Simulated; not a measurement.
Input of the run:

```
crystal:
  lattice:
    - [2.352113, 4.073979, 0.0]
    - [-2.352113, 4.073979, 0.0]
    - [0.0, -2.715986, 6.560112]
  atoms:
    - { symbol: Se, position: [0.0727, 0.0727, 0.2181] }
    - { symbol: Se, position: [0.9273, 0.9273, 0.7819] }
    - { symbol: Li, position: [0.5, 0.5, 0.5] }
    - { symbol: Li, position: [0.21, 0.21, 0.63] }
    - { symbol: Li, position: [0.79, 0.79, 0.37] }
    - { symbol: Li, position: [0.352, 0.352, 0.056] }
    - { symbol: Li, position: [0.648, 0.648, 0.944] }
  symmetry: { tolerance: 0.0003 }
kpoints:
  mp_grid: { grid: [8, 8, 8], shift: [0, 0, 0] }
  band_path:
    path:
      - [0.0, 0.0, 0.0]
      - [0.0, 0.0, 0.5]
      - [0.30476524, -0.30476524, 0.5]
      - [0.30476524, -0.39046953, 0.19523476]
      - [0.5, 0.0, 0.0]
      - [0.0, 0.0, 0.0]
      - [0.34761738, -0.34761738, 0.0]
      - [0.30476524, -0.34761738, 0.34761738]
      - [0.0, -0.5, 0.5]
      - [0.0, 0.0, 0.0]
    npoints: 7
magnetization:
  spin_polarized: false
scf:
  occupations: { method: fermi_dirac, width: 0.0109 }
  lower_state_search: "off"
  max_iter: 200
hamiltonian:
  pseudopotentials: { kind: paw }
  xc: pbesol
basis:
  ecutwfc: 420
  fft_grid_basis: typed
output:
  forces: true
  stress: true
  eigenvalues: true
  bader: true
  populations: true
  elf: true
  write_potential: true
  volumetric_format: npy
  dos:
    e_range: [-12, 8]
    de: 0.05
    projected: { site_lists: { Li: [Li], Se: [Se] } }
checkpoint:
  read: saved_state
```

Run as:
```bash
dft run input.yaml --threads 1 --pin off --max-ram 2560MiB --backend cpu --events-out ev --progress --plain --runs-dir out
```

Predict the main features of the band structure and density of states. The path is Γ–T–H2–H0–L–Γ–S0–S2–F–Γ.

A metal: bands cross the Fermi level along this path. At F the nearest levels lie 0.29 eV below and 0.86 eV above the Fermi level. The density of states at the Fermi level is about 2.4 per eV and cell (mean within 0.25 eV), or 0.35 per atom. By projected weight, the states within 0.3 eV of the Fermi level are Li (80 %) and Se (20 %); the projections cover about 85 % of the total there.

The structure was built from a prototype or by substitution, so it need not be a known phase. The atoms aren't at rest in this cell (largest force 2.1 eV/Å), so the relaxed material can differ.

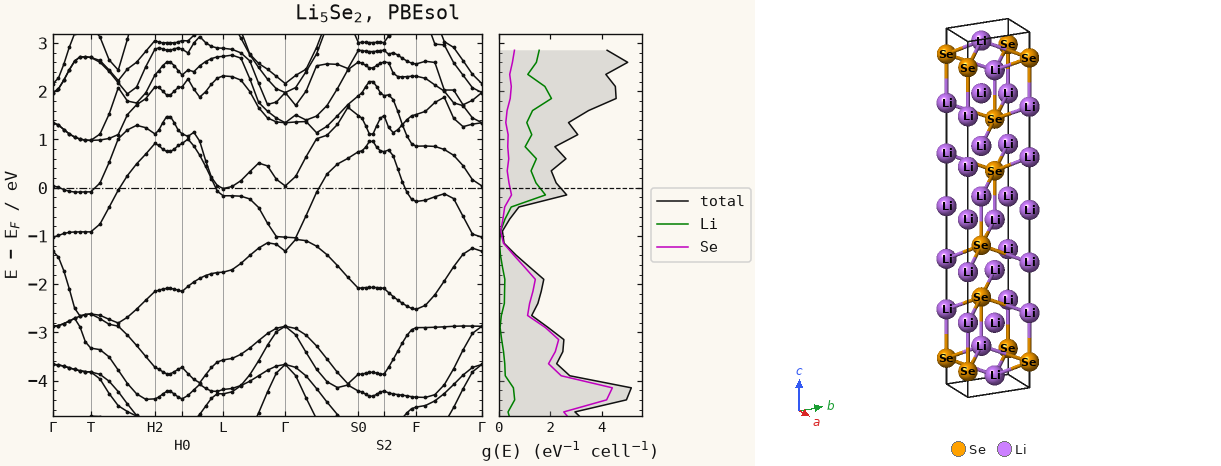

Band structure and density of states, beside the structure. Energies are counted from the Fermi level. The path runs straight from each named point to the next. The partial curves are projected on Löwdin-orthogonalised atomic shells; they sum to less than the total at higher energies, where shells without a projector contribute.

Cost: the calculation behind this (7 atoms in its input) needed 51 s (wall time) on one thread of Arm Neoverse V2, with a peak memory of 0.47 GiB. The host was shared with other jobs. The program was a development build.
